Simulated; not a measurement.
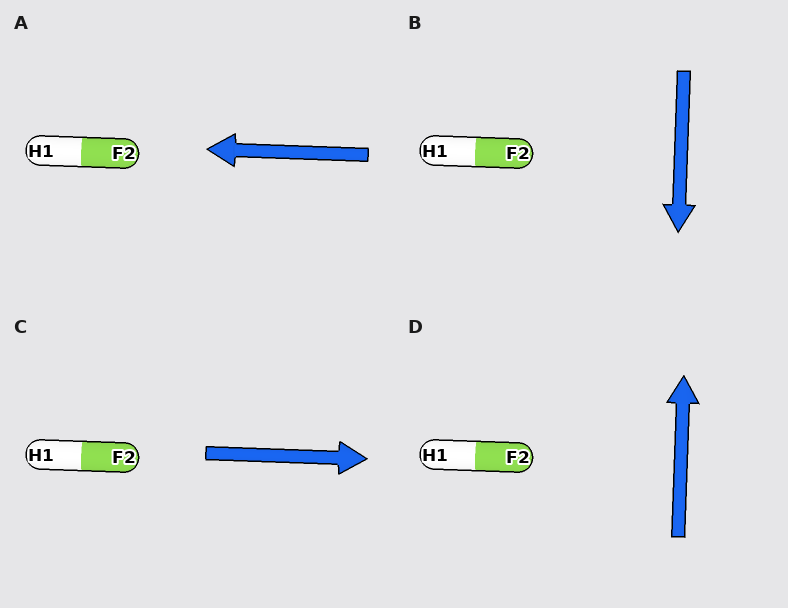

The same molecule four times, each with an arrow. The geometry was computed by an optimisation with PBE0-D4/def2-TZVP. Properties computed with RKS PBE0-D4/def2-TZVP.

**Which arrow points along the dipole moment, from the negative to the positive end?**

A. The dipole moment is 1.93 D; it points from the side of F2 to the side of H1 (the outermost atoms at the two ends).

Run time: a run of the PBE0-D4/def2-TZVP vibrational analysis behind this (2 atoms in its input) took 0.95 s (wall time) on 8 threads of Arm Neoverse N1. The host was shared, so the time is rough. The program was a development build.
